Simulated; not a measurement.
Input

```
crystal:
  periodic: [false, false, false]
  atoms:
    - {symbol: B, position_ang: [0.797367, 1.380954, 0.002382]}
    - {symbol: H, position_ang: [1.276343, 1.784918, -1.041529]}
    - {symbol: H, position_ang: [0.905792, 1.995292, 1.047938]}
    - {symbol: N, position_ang: [0.097356, 0.168034, 0.000354]}
    - {symbol: C, position_ang: [-0.513584, -0.403486, 1.191318]}
    - {symbol: C, position_ang: [-0.090799, -0.643488, -1.193092]}
    - {symbol: H, position_ang: [-1.611661, -0.530288, 1.057347]}
    - {symbol: H, position_ang: [-0.336806, 0.255333, 2.060485]}
    - {symbol: H, position_ang: [-0.092085, -1.409584, 1.414779]}
    - {symbol: H, position_ang: [0.395062, -0.160119, -2.059721]}
    - {symbol: H, position_ang: [0.345542, -1.659246, -1.060250]}
    - {symbol: H, position_ang: [-1.172527, -0.778322, -1.420030]}
basis:
  gaussian: {orbitals: def2-TZVP, initial_orbitals: start.molden}
hamiltonian: {xc: pbe0, dispersion: d4}
scf: {omitted_lower_state_checks: [starts]}
output: {orbitals: {seedname: orbitals}}
```

Run with:

```sh
dft run in.yaml --threads 4 --pin off --events-out ev --progress --plain --max-ram 3916MiB
```

Geometry: PBE-D4/def2-SVP.

Method: RKS PBE0-D4/def2-TZVP.

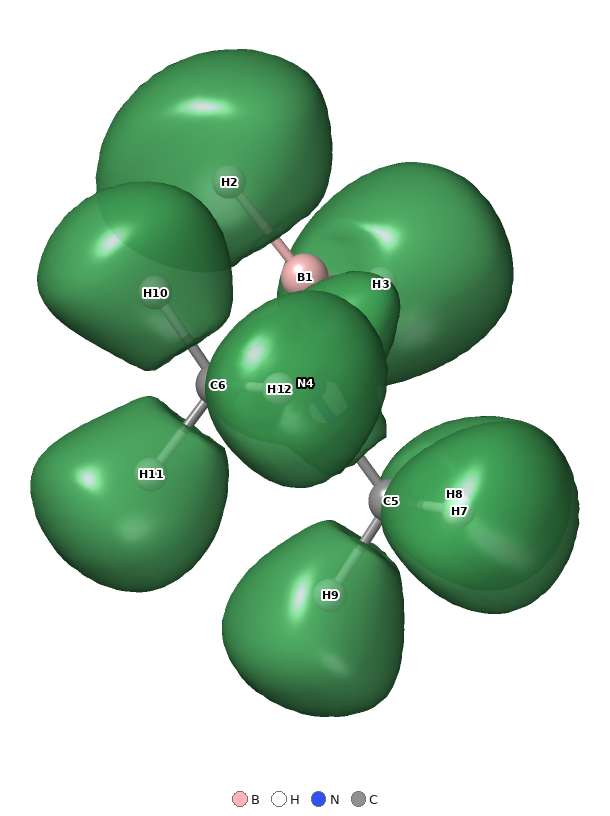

C2H8BN. Isosurface of the electron localisation function at 0.75 (green), seen at an oblique angle. Core shells and regions of very low density are left out.

### Where are the electrons localised?

At this value the surface marks out eight regions around hydrogen nuclei and one region on N in which the atom's valence shell and bonds are merged. Along the contacts the grid gives the following. B–N (1.40 Å): the ELF peaks at about 0.90 between the atoms: a short, strongly polar bond. C–N (1.46 Å): the ELF peaks at about 0.95 between the atoms; localised, covalent bonding.

The PBE0-D4/def2-TZVP single point behind this (12 atoms in its input) took 4.8 s of wall time on 4 threads of Intel Xeon at 2.5 GHz. The host was shared, and the program was a development build.
